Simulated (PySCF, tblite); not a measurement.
# C5H13BSSi: geometry, infrared bands, NMR shifts, electronic excitations and core binding energies, part 2 of 3

tblite 0.8.0 and PySCF 2.14.0. Atoms count from 0. Earlier steps stand in the parts before.

## Step 5: Nuclear shieldings: PBE0/pcSseg-1

The job: settings as JSON, then the geometry in Å.

```
{"job": {"kind": "nmr", "xc": "PBE0", "basis": "pcSseg-1"}, "charge": 0, "multiplicity": 1}
Si     3.262043     0.994782    -0.095661
S      2.469003    -0.090366     1.569060
C      0.724395    -0.226906     0.998010
B      0.551150    -0.964000    -0.384274
C     -0.717641    -0.666786    -1.244797
C     -1.441194     0.644721    -0.936170
C     -1.471631     0.949297     0.558649
C     -0.068389     1.071874     1.146562
H      2.975725     2.462370    -0.056624
H      4.740007     0.798778    -0.109089
H      2.647294     0.445802    -1.348868
H      0.300823    -0.981325     1.696666
H      1.313365    -1.855119    -0.685273
H     -0.531686    -0.808295    -2.322574
H     -1.369808    -1.530191    -0.979157
H     -2.465989     0.632710    -1.342039
H     -0.924068     1.473643    -1.451590
H     -2.027246     1.882985     0.742677
H     -2.028223     0.153965     1.088838
H     -0.104572     1.377046     2.204703
H      0.464016     1.883496     0.618848
```

Level: GIAO PBE0/pcSseg-1 NMR shielding, non-relativistic, gas phase.

What it wrote:

```text
coarse grid: 17824 points
cycle   1  E = -910.2106636811  dE =  6.228e-01  |g| = 4.012e-01  |ddm| = 4.045e+00
cycle   2  E = -910.2036139097  dE =  7.050e-03  |g| = 4.476e-01  |ddm| = 8.880e-01
cycle   3  E = -910.2569319665  dE = -5.332e-02  |g| = 5.393e-02  |ddm| = 4.994e-01
cycle   4  E = -910.2575115127  dE = -5.795e-04  |g| = 2.698e-02  |ddm| = 1.016e-01
cycle   5  E = -910.2576922320  dE = -1.807e-04  |g| = 6.604e-03  |ddm| = 3.744e-02
cycle   6  E = -910.2577023652  dE = -1.013e-05  |g| = 1.467e-03  |ddm| = 7.013e-03
cycle   7  E = -910.2577028772  dE = -5.120e-07  |g| = 3.529e-04  |ddm| = 1.956e-03
final grid: 160760 points
cycle   8  E = -910.3066923962  dE = -4.416e-05  |g| = 8.762e-03  |ddm| = 3.760e-02
cycle   9  E = -910.3066738898  dE =  1.851e-05  |g| = 1.214e-02  |ddm| = 2.046e-02
cycle  10  E = -910.3067120801  dE = -3.819e-05  |g| = 7.564e-04  |ddm| = 1.297e-02
cycle  11  E = -910.3067122109  dE = -1.307e-07  |g| = 2.756e-04  |ddm| = 1.210e-03
cycle  12  E = -910.3067122300  dE = -1.919e-08  |g| = 5.338e-05  |ddm| = 3.180e-04
cycle  13  E = -910.3067122307  dE = -6.894e-10  |g| = 1.204e-05  |ddm| = 7.107e-05
converged SCF energy = -910.3067122307

GIAO shielding tensors (ppm)
atom      isotropic    diamagn.    paramagn.     s11        s22        s33       span
  0 Si     391.954     878.219    -486.265    337.222    374.134    464.507    127.285
  1 S      624.783    1056.769    -431.987    399.228    589.453    885.667    486.439
  2 C      140.282     253.752    -113.470    123.779    134.673    162.395     38.616
  3 B       12.938     190.870    -177.932    -65.105     -6.362    110.282    175.387
  4 C      151.984     251.987    -100.004    126.752    153.948    175.252     48.500
  5 C      159.615     246.053     -86.438    150.127    159.885    168.832     18.704
  6 C      154.350     247.723     -93.372    150.396    153.574    159.081      8.685
  7 C      147.900     247.817     -99.917    134.610    140.603    168.486     33.876
  8 H       26.485      28.445      -1.960     22.874     24.939     31.640      8.766
  9 H       26.624      27.108      -0.484     23.159     24.042     32.670      9.511
 10 H       27.190      29.074      -1.883     23.404     26.561     31.606      8.202
 11 H       29.342      31.675      -2.334     22.320     31.167     34.538     12.218
 12 H       23.710      30.214      -6.504     18.286     24.951     27.891      9.605
 13 H       29.214      30.042      -0.827     25.080     27.528     35.035      9.955
 14 H       30.450      30.250       0.199     26.149     28.696     36.504     10.354
 15 H       29.549      29.350       0.199     24.290     27.766     36.590     12.300
 16 H       30.033      30.854      -0.821     26.884     28.161     35.054      8.170
 17 H       29.480      29.673      -0.193     24.340     27.768     36.333     11.993
 18 H       29.991      31.236      -1.245     25.818     28.690     35.464      9.646
 19 H       29.197      30.949      -1.752     23.988     29.363     34.239     10.251
 20 H       29.727      32.642      -2.915     25.148     31.050     32.982      7.834
```

It took 99 s on 1 thread of Arm Neoverse N1, shared host; peak memory 1 GiB.

The references, computed at this level on geometries of the same kind, shield at (ppm): 1H TMS 31.27, 13C TMS 184.4, 29Si TMS 352.0, 11B BF3·OEt2 100.7, 33S CS2 496. Their shielding less the atom's gives the shift. The references are single molecules in the gas phase. Atoms listed in one row are averaged.

```
      atoms                                              environment  σ (ppm)  δ (ppm)  δ scaled to CDCl3
         C2                                 sp3 CH bonded to B and S    140.3     44.1               38.8
         C7                                        sp3 CH2 in a ring    147.9     36.5               34.9
         C4                                      sp3 CH2 bonded to B    152.0     32.4               31.0
         C6                                        sp3 CH2 in a ring    154.4     30.1               28.7
         C5                                        sp3 CH2 in a ring    159.6     24.8               23.6
        H12  hydrogen on a boron bonded to 2 C, in a 6-membered ring    23.71     7.56                  –
H8, H9, H10                        hydrogen on a silicon bonded to S    26.77     4.50                  –
        H19                         hydrogen on an sp3 CH2 in a ring    29.20     2.07               2.18
        H13                       hydrogen on an sp3 CH2 bonded to B    29.21     2.05               2.16
        H11                  hydrogen on an sp3 CH bonded to B and S    29.34     1.93               2.04
        H17                         hydrogen on an sp3 CH2 in a ring    29.48     1.79               1.91
        H15                         hydrogen on an sp3 CH2 in a ring    29.55     1.72               1.84
        H20                         hydrogen on an sp3 CH2 in a ring    29.73     1.54               1.68
        H18                         hydrogen on an sp3 CH2 in a ring    29.99     1.28               1.43
        H16                         hydrogen on an sp3 CH2 in a ring    30.03     1.23               1.39
        H14                       hydrogen on an sp3 CH2 bonded to B    30.45     0.82               0.99
        Si0                                 silicon bonded to S, 3 H    392.0    -40.0                  –
         S1                                   sulfur bonded to C, Si      625     -129                  –
         B3             boron bonded to 2 C, H, in a 6-membered ring     12.9     87.8                  –
```

The scaled column applies a straight-line fit of computed shieldings to shifts measured in CDCl3, with any fitted terms for Cl, Br or S neighbours (root-mean-square error 0.21 ppm for H, 2.0 ppm for C).

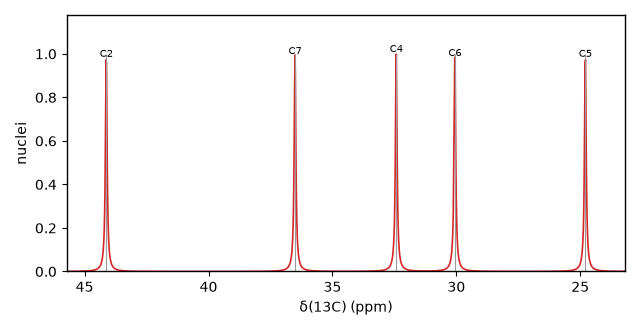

13C lines at the computed shifts, without couplings. Lines are broadened to a width of 0.08 ppm (Lorentzian).

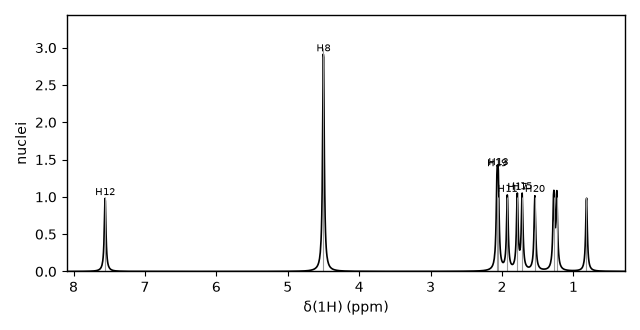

1H lines at the computed shifts, without couplings. Lines are broadened to a width of 0.03 ppm (Lorentzian).

The run also stored atomic charges by several schemes (e):

```
atoms  Mulliken    IAO  Hirshfeld  ESP fit
  Si0      0.42   0.51       0.28     0.36
   S1     -0.20  -0.17      -0.09    -0.29
   C2     -0.61  -0.32      -0.09    -0.23
   B3      0.36   0.17       0.15     0.25
   C4     -0.47  -0.40      -0.14    -0.12
   C5     -0.20  -0.24      -0.07    -0.03
   C6     -0.24  -0.25      -0.06     0.02
   C7     -0.14  -0.24      -0.07    -0.16
```

Hirshfeld charges:

Si0 0.28; S1 -0.09; C2 -0.09; B3 0.15; C4 -0.14; C5 -0.07; C6 -0.06; C7 -0.07; H8 -0.08; H9 -0.07; H10 -0.07; H11 0.05; H12 -0.06; H13 0.04; H14 0.05; H15 0.04; H16 0.03; H17 0.04; H18 0.03; H19 0.03; H20 0.03

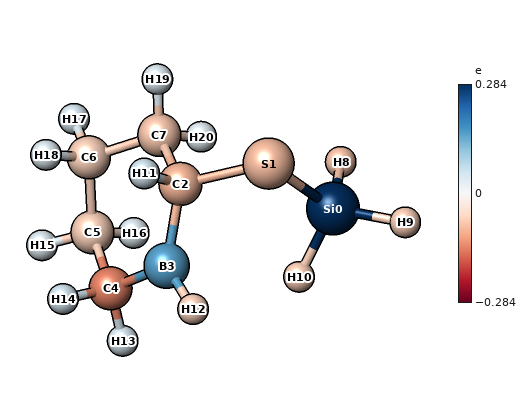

Hirshfeld charges, as colours on the atoms.

Mayer bond orders: Si0–S1 0.98, S1–C2 1.01, C2–B3 0.91, B3–C4 1.01, C4–C5 1.04, C5–C6 1.04, C6–C7 1.03, C7–C2 0.97.

Ring of atoms C2, B3, C4, C5, C6, C7: NICS(0) 1.1, NICS(1) -1.4, NICS(1)zz 2.9 ppm (means of both faces).

The fields below are evaluated on a grid from the run's orbitals.

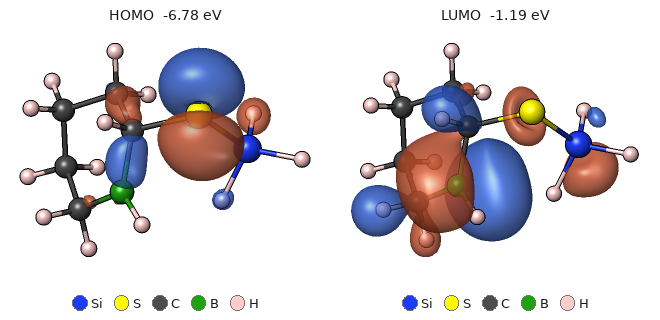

PBE0/pcSseg-1 orbitals near the gap, drawn at the value that encloses 70 % of each; the two colours are the two signs.

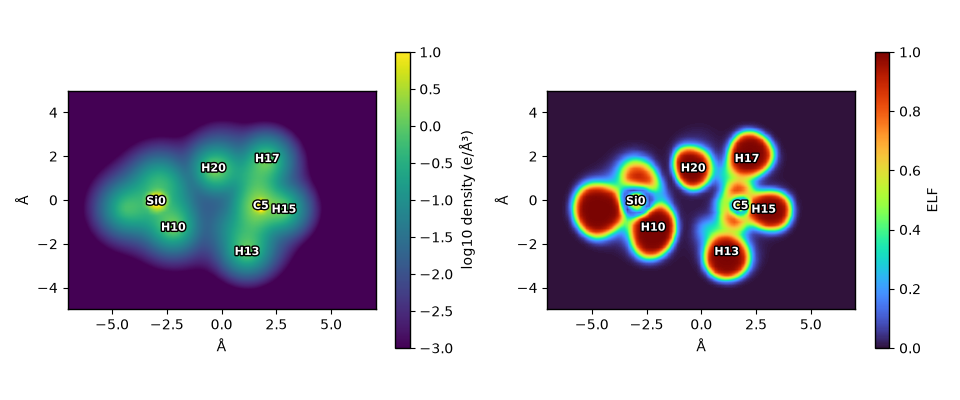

Density (left) and ELF (right) in a plane through or near 7 of the atoms.

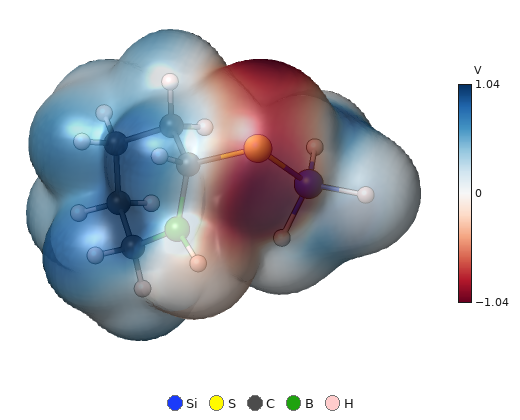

The potential that a unit positive charge feels on the 0.002 e/bohr³ surface, from -1.03 V near S1 to 1.04 V near H11.

## Step 6: TDDFT and polarisability: PBE0/def2-SVPD

Same as in step 5 but for these lines:

```diff
@@ -1,2 +1,2 @@
-{"job": {"kind": "nmr", "xc": "PBE0", "basis": "pcSseg-1"}, "charge": 0, "multiplicity": 1}
+{"job": {"kind": "uv", "xc": "PBE0", "basis": "def2-SVPD", "ip": true}, "charge": 0, "multiplicity": 1}
 Si     3.262043     0.994782    -0.095661
```

Level: TDDFT PBE0/def2-SVPD, vertical, gas phase, core orbitals frozen in the response.

What it wrote:

```text
coarse grid: 17824 points
cycle   1  E = -909.8608534422  dE =  5.574e-01  |g| = 3.844e-01  |ddm| = 6.849e+00
cycle   2  E = -909.8534814794  dE =  7.372e-03  |g| = 4.321e-01  |ddm| = 1.666e+00
cycle   3  E = -909.9048483296  dE = -5.137e-02  |g| = 5.569e-02  |ddm| = 7.559e-01
cycle   4  E = -909.9054954956  dE = -6.472e-04  |g| = 2.835e-02  |ddm| = 2.047e-01
cycle   5  E = -909.9057147610  dE = -2.193e-04  |g| = 6.901e-03  |ddm| = 7.156e-02
cycle   6  E = -909.9057269245  dE = -1.216e-05  |g| = 1.286e-03  |ddm| = 1.621e-02
cycle   7  E = -909.9057273564  dE = -4.320e-07  |g| = 3.788e-04  |ddm| = 4.220e-03
final grid: 160760 points
cycle   8  E = -910.0115441378  dE = -5.244e-05  |g| = 8.461e-03  |ddm| = 1.663e-01
cycle   9  E = -910.0115259354  dE =  1.820e-05  |g| = 1.175e-02  |ddm| = 3.159e-02
cycle  10  E = -910.0115632107  dE = -3.728e-05  |g| = 8.496e-04  |ddm| = 2.021e-02
cycle  11  E = -910.0115634004  dE = -1.897e-07  |g| = 2.796e-04  |ddm| = 2.962e-03
cycle  12  E = -910.0115634210  dE = -2.051e-08  |g| = 6.731e-05  |ddm| = 8.213e-04
cycle  13  E = -910.0115634221  dE = -1.156e-09  |g| = 1.627e-05  |ddm| = 2.258e-04
cycle  14  E = -910.0115634222  dE = -7.503e-11  |g| = 3.157e-06  |ddm| = 5.063e-05
converged SCF energy = -910.0115634222

Static polarisability (au): isotropic 119.323, principal 107.727 112.251 137.991

Singlet excitations
state   eV       nm        f      main configurations
  1   4.3207    287.0   0.00291   H->L 0.98
  2   5.4014    229.5   0.00265   H-1->L 0.93
  3   5.4217    228.7   0.00517   H->L+1 0.93
  4   5.7792    214.5   0.00537   H-2->L 0.94
  5   6.0058    206.4   0.00701   H->L+2 0.80, H->L+3 0.15
  6   6.4040    193.6   0.00677   H->L+3 0.71, H->L+2 0.15, H->L+4 0.09
  7   6.5864    188.2   0.00341   H->L+4 0.58, H->L+5 0.12, H-3->L 0.09
  8   6.6396    186.7   0.00723   H-3->L 0.82
  9   6.7514    183.6   0.00206   H->L+6 0.35, H->L+5 0.32, H->L+4 0.19
 10   6.8682    180.5   0.00783   H->L+6 0.22, H-4->L 0.22, H->L+5 0.19

Triplet excitations (Tamm-Dancoff, eV): 4.0570 4.9969 5.0611 5.2560
Vertical ionisation energy (delta-SCF) = 8.6093 eV
```

It took 5.2 min on 1 thread of Arm Neoverse N1, shared host; peak memory 1.1 GiB.

The orbitals next to the gap, with their largest atomic shares:

```
orbital     eV                       atoms
 HOMO−3  -9.07  S1 31 %, Si0 11 %, C5 10 %
 HOMO−2  -8.56  B3 20 %, H12 15 %, C4 13 %
 HOMO−1  -7.98   S1 30 %, C2 13 %, B3 11 %
   HOMO  -6.76    S1 66 %, C2 9 %, Si0 9 %
   LUMO  -1.18   B3 37 %, C2 12 %, C4 11 %
 LUMO+1   0.11  S1 37 %, Si0 21 %, H10 8 %
 LUMO+2   0.31   Si0 17 %, B3 12 %, S1 9 %
```

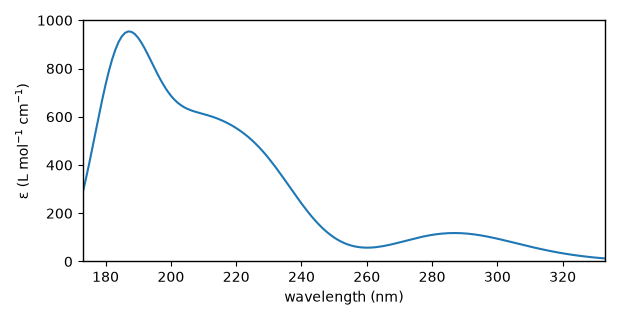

Absorption spectrum: each of the 10 states is a Gaussian band of 0.4 eV half-width at 1/e. Beyond the last state computed it falls off for lack of states.

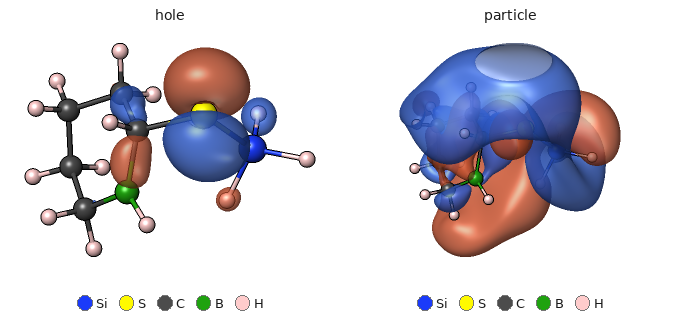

Leading natural transition orbitals of singlet state 10: the electron leaves the hole (left) for the particle orbital (right).

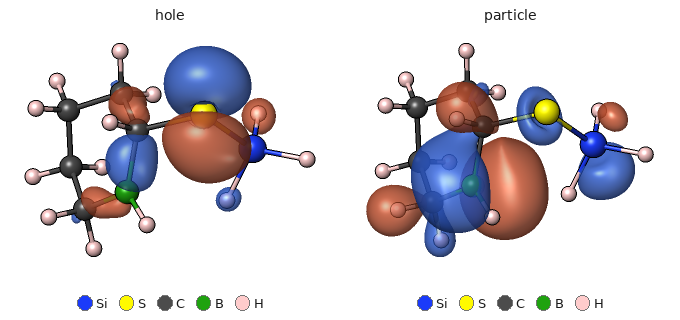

Leading natural transition orbitals of singlet state 1: the electron leaves the hole (left) for the particle orbital (right).

Further results of this job:

```
           property  computed
  dipole moment (D)      2.14
polarisability (Å³)     17.68
 HOMO–LUMO gap (eV)      5.58
      −ε(HOMO) (eV)      6.76
```

## Step 7: NMR shieldings: B97-2/pcSseg-1

Same as in step 6 but for these lines:

```diff
@@ -1,2 +1,2 @@
-{"job": {"kind": "uv", "xc": "PBE0", "basis": "def2-SVPD", "ip": true}, "charge": 0, "multiplicity": 1}
+{"job": {"kind": "nmr", "xc": "B97-2", "basis": "pcSseg-1", "pop": false}, "charge": 0, "multiplicity": 1}
 Si     3.262043     0.994782    -0.095661
```

Level: GIAO B97-2/pcSseg-1 NMR shielding, non-relativistic, gas phase.

What it wrote:

```text
coarse grid: 17824 points
cycle   1  E = -910.7228936485  dE =  5.704e-01  |g| = 4.084e-01  |ddm| = 4.057e+00
cycle   2  E = -910.7117809417  dE =  1.111e-02  |g| = 4.714e-01  |ddm| = 9.476e-01
cycle   3  E = -910.7716647012  dE = -5.988e-02  |g| = 5.545e-02  |ddm| = 5.361e-01
cycle   4  E = -910.7722878946  dE = -6.232e-04  |g| = 2.772e-02  |ddm| = 1.061e-01
cycle   5  E = -910.7724798906  dE = -1.920e-04  |g| = 6.816e-03  |ddm| = 3.858e-02
cycle   6  E = -910.7724911541  dE = -1.126e-05  |g| = 1.494e-03  |ddm| = 7.358e-03
cycle   7  E = -910.7724916933  dE = -5.392e-07  |g| = 3.681e-04  |ddm| = 2.032e-03
final grid: 160760 points
cycle   8  E = -910.8094968090  dE = -7.675e-05  |g| = 3.509e-03  |ddm| = 3.874e-02
cycle   9  E = -910.8094974804  dE = -6.714e-07  |g| = 1.445e-03  |ddm| = 3.585e-03
cycle  10  E = -910.8094977702  dE = -2.898e-07  |g| = 5.325e-04  |ddm| = 1.942e-03
cycle  11  E = -910.8094978480  dE = -7.777e-08  |g| = 8.668e-05  |ddm| = 7.098e-04
cycle  12  E = -910.8094978491  dE = -1.154e-09  |g| = 4.786e-05  |ddm| = 1.265e-04
cycle  13  E = -910.8094978497  dE = -5.957e-10  |g| = 8.836e-06  |ddm| = 5.689e-05
converged SCF energy = -910.8094978497

GIAO shielding tensors (ppm)
atom      isotropic    diamagn.    paramagn.     s11        s22        s33       span
  0 Si     396.269     878.351    -482.081    343.668    378.899    466.241    122.572
  1 S      622.543    1057.374    -434.831    402.980    585.549    879.100    476.121
  2 C      140.566     253.860    -113.294    123.824    136.372    161.503     37.679
  3 B       18.494     191.483    -172.989    -55.541      1.126    109.896    165.436
  4 C      152.720     252.055     -99.335    129.484    154.654    174.023     44.539
  5 C      158.520     246.259     -87.740    149.581    158.344    167.634     18.053
  6 C      153.485     247.885     -94.400    149.227    152.627    158.601      9.375
  7 C      147.191     248.111    -100.920    133.918    140.063    167.591     33.673
  8 H       26.683      28.678      -1.994     23.108     25.143     31.799      8.691
  9 H       26.836      27.240      -0.404     23.394     24.273     32.842      9.447
 10 H       27.372      29.464      -2.093     23.620     26.761     31.734      8.114
 11 H       29.447      31.918      -2.471     22.558     31.211     34.572     12.014
 12 H       24.053      30.582      -6.529     18.929     25.154     28.075      9.146
 13 H       29.378      30.210      -0.832     25.302     27.658     35.174      9.872
 14 H       30.560      30.484       0.076     26.367     28.781     36.533     10.166
 15 H       29.663      29.365       0.298     24.506     27.903     36.581     12.075
 16 H       30.137      31.139      -1.001     27.054     28.289     35.069      8.014
 17 H       29.597      29.693      -0.096     24.541     27.908     36.343     11.802
 18 H       30.101      31.472      -1.372     26.022     28.805     35.475      9.453
 19 H       29.311      31.013      -1.702     24.193     29.485     34.254     10.061
 20 H       29.836      32.981      -3.145     25.326     31.171     33.010      7.684
```

It took 76 s on 1 thread of Arm Neoverse N1, shared host; peak memory 1 GiB.

In short: δ C2 43.1, C7 36.5, C4 31.0, C6 30.2, H12 7.32, H8 4.41 ppm (means over like atoms).

(Part 2 of 3 ends here.)
